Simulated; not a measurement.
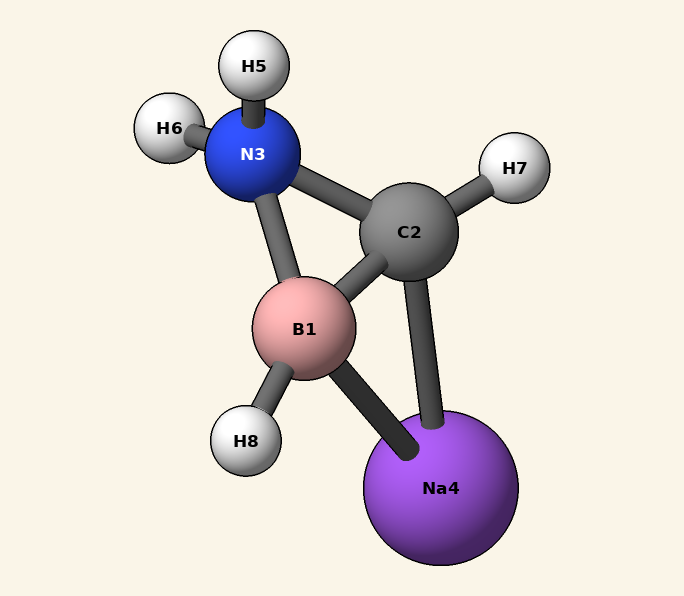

The questions are on Mulliken charges. The species has charge +1 and is a spin singlet. The computed structure is the end point of a PBE-D4/def2-SVP optimisation. No frequency run is at hand to confirm it as a minimum. Properties computed with RKS PBE-D4/def2-SVP.

### Which atom carries the highest charge (most positive or least negative)?

Na4 (0.79 e).

### And the lowest?

C2 (−0.19 e).

Give the Mulliken charges atom by atom.

```json
{"atom": "B1", "value (e)": "−0.12"}
{"atom": "C2", "value (e)": "−0.19"}
{"atom": "N3", "value (e)": "−0.03"}
{"atom": "Na4", "value (e)": "0.79"}
{"atom": "H5", "value (e)": "0.18"}
{"atom": "H6", "value (e)": "0.17"}
{"atom": "H7", "value (e)": "0.11"}
{"atom": "H8", "value (e)": "0.09"}
```

Mulliken values depend strongly on the basis set and can even reverse the polarity of a bond.

Run time: the run behind this (8 atoms in its input) took 44 s (wall time) on 2 threads of Arm Neoverse V1. Command: `dft run in.yaml --threads 2 --pin off --events-out ev --progress --plain --max-ram 4352MiB`. The host was shared, and the program was a development build.
